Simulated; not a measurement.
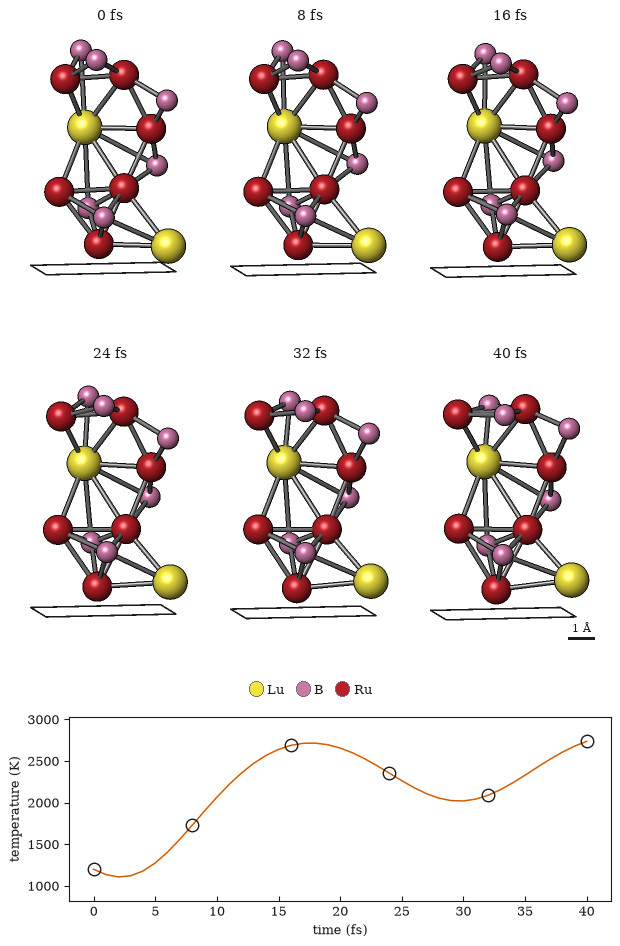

First-principles dynamics of a slab of composition LuB₂Ru₃ (12 atoms in the cell), 40 fs long. Frames and the history of the run. Style: ball-and-stick. Shown: the simulation cell, with the vacuum cut short, slightly off an axis. Bonds to atoms that aren't drawn are left out.

These are results of DFT, PAW plane waves, PBE, not measurements. Settings: plane-wave cutoff 420 eV; k-point mesh 3 × 5 × 1; Fermi-Dirac smearing 0.05 eV; constant energy (NVE); velocities drawn for 1200 K; time step 1 fs.

### What happens in this trajectory?

Root-mean-square distances from the starting positions over the second half, with the common drift of all atoms taken out: B 0.56 Å, Ru 0.19 Å, Lu 0.14 Å. The run lasts only 40 fs, too short to tell vibration from diffusion. The mean temperature in the second half is 2336 K (standard deviation 235 K). It is well above the start because potential energy is released as heat. The potential energy in the second half lies on average 135 meV per atom below the first frame.

Limits of the set-up: the k-point mesh is coarse for a cell with partly filled bands.

The run took 7.6 min on 2 threads of Arm Neoverse V1, with other jobs on the host, peak memory 0.8 GiB.
